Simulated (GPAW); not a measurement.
# Deformation density of NiSi₂

NiSi₂ (space group Fm3̄m, No. 225), a = 5.462 Å. The map shows the electron density less that of free, spherical, neutral atoms set at the same places, in a plane through a Ni atom and its nearest Si neighbour. It comes from a density by PBE in GPAW (a 450 eV cutoff and 7 × 7 × 7 k-points). The geometry is the one relaxed with PBE. The run is spin-polarised and started ferromagnetic. Red marks more electrons than in the free atoms, blue fewer; grey discs hide the 0.65 Å about each nucleus in or near the plane.

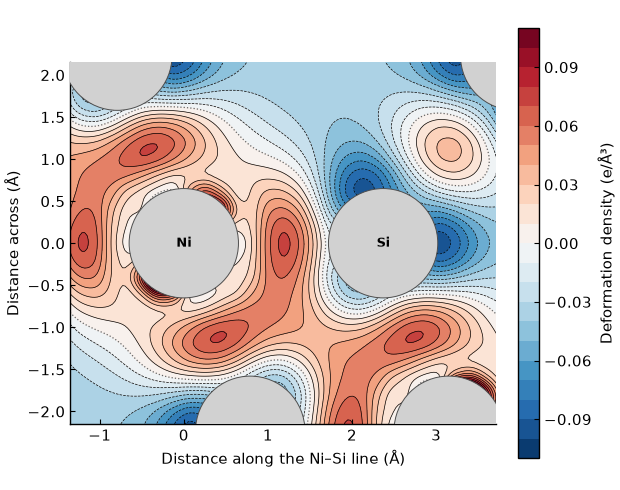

Ni and Si are 2.37 Å apart, and the deformation density between them is highest about halfway, at 0.079 e/Å³. Counted over the region closer to an atom than to any other, the charges are Ni −0.31 e and Si +0.16 e (positive where electrons were lost). Charges counted in this way are much smaller than oxidation numbers. In the whole cell, more than half an ångström from the nuclei, the deformation density runs from −0.105 to 0.203 e/Å³.

Unless a measurement is named, the values are calculated.

The run (GPAW, SCF and density, PBE, spin-polarised, Si2Ni, 3 atoms, k-mesh 7×7×7, cutoff 450 eV) took 8.3 s on 4 MPI ranks of Arm Neoverse V1, shared host.
